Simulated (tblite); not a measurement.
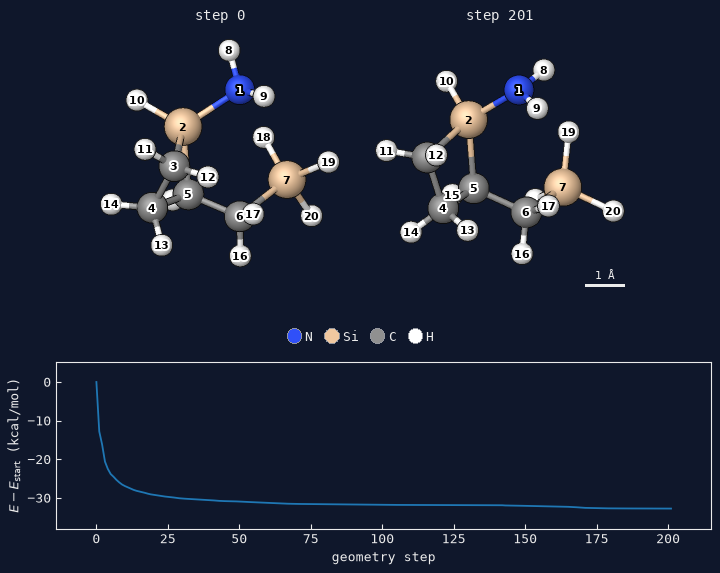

First and last geometry of a relaxation of C$_{4}$H$_{13}$NSi$_{2}$, with the history of the run. Style: ball-and-stick. Shown at a tilt.

Computed with GFN2-xTB geometry optimisation, gas phase (tblite 0.8.0). 

### Read the history and describe the run.

It converged. The atom that moves furthest after the best rigid fit is H18 (2.07 Å). Largest moves by element: H 2.07 Å, N 1.17 Å, Si 0.76 Å, C 0.75 Å. Among the contacts that change: Si2–Si7 3.320 → 3.829 Å, Si2–C5 1.843 → 1.925 Å, C4–C5 1.484 → 1.549 Å, Si2–C3 1.843 → 1.907 Å. Among the angles between lasting bonds that change: Si2–N1–H8 108.0° → 118.8°, C3–C4–C5 90.5° → 100.5°, N1–Si2–H10 115.1° → 105.7°. Among other motions, torsion angles change about C6–Si7 by about 65°, Si2–C5 by about 45°, C4–C5 by about 40°. After 201 geometry steps the energy has fallen by 32.8 kcal/mol. Cost: 3.5 s on 1 thread of Intel(R) Xeon(R) Platinum 8259CL CPU @ 2.50GHz (shared host).
